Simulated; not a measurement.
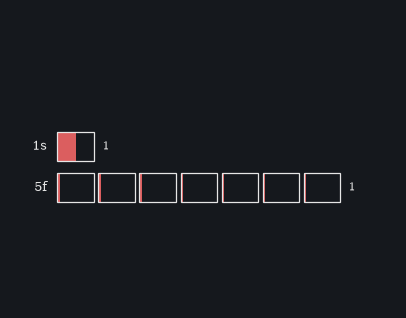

Figure 1. The outer shells as the input fills them: a box for each of the 2l + 1 orbitals, shaded by the share of the shell that is filled, with the electron count at the right.

Atomic calculation for He

System: He, configuration 1s1 5f1.
Method: non-relativistic Kohn-Sham, SCAN, spin-polarised, spherical densities, point nucleus (a radial solver).

Input file:
```
Z 2
configuration 1s1 5f1
relativity non-relativistic
functional scan,scan
spin polarised
nucleus point
```

Energies in input and log are in hartree, lengths in bohr.

The program's output:
```
1s      1   1.0000          -1.54794314
5f      1   1.0000          -0.01284073
Etot -2.0223158308806997
Ekin 2.0197776015633955
Encl -4.079867376224705
Eh 0.6775769552389188
Exc -0.6398030114583091
err 0.0031168413152056797
it 170
```

Outcome:

| quantity | value |
| --- | --- |
| outcome | not converged |
| total energy | −2.022316 hartree |
| kinetic energy | 2.019778 hartree |
| electron–nucleus energy | −4.079867 hartree |
| Hartree energy | 0.677577 hartree |
| exchange–correlation energy | −0.639803 hartree |
| SCF iterations | 170 |
| hardware | 1 CPU thread, shared host |
| wall time | 0.84 s |

Diagnosis:

The run did not meet its convergence test in 170 iterations, so its last values are not results. This is an excited configuration.
